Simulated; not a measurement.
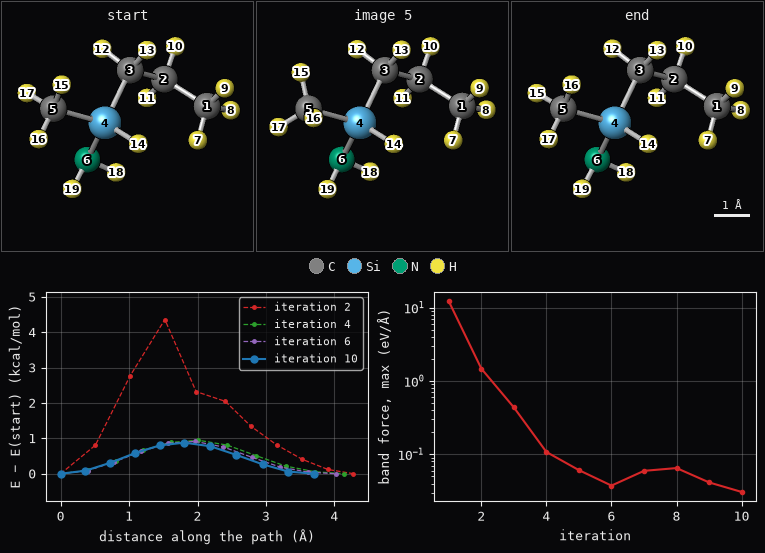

A nudged-elastic-band calculation for C₄H₁₃NSi. Images are numbered from 0 (start) to 10 (end). The plot follows the band through its iterations. A ball-and-stick model, seen at a tilt.

The calculation used RKS PBE0-D4/STO-3G. Set-up: 9 movable images; climbing image; force threshold 0.03 eV/Å; iteration limit 10; starting path through a guess of the saddle point.

Q: Judge this run.

A: The result isn't final. The band hadn't converged when the run stopped after 10 iterations. The largest component of the band force went from 12 to 0.031 eV/Å. The barrier read from it is provisional, though the highest image hardly moved in the last two iterations. The iteration limit was low. The first iteration put the highest image at 86.12 kcal/mol. The barrier is about 0.88 kcal/mol in both directions, with image 5 at the top; the ends have the same energy.

Limits of the set-up: STO-3G is a minimal basis, so the numbers are rough.

Run time: the PBE0-D4/STO-3G path search behind this (19 atoms in its input) lasted 6.9 min of wall time on one thread of Arm Neoverse V1, with a peak memory of 0.14 GiB. The host was shared, so the time is rough. The program was a development build.
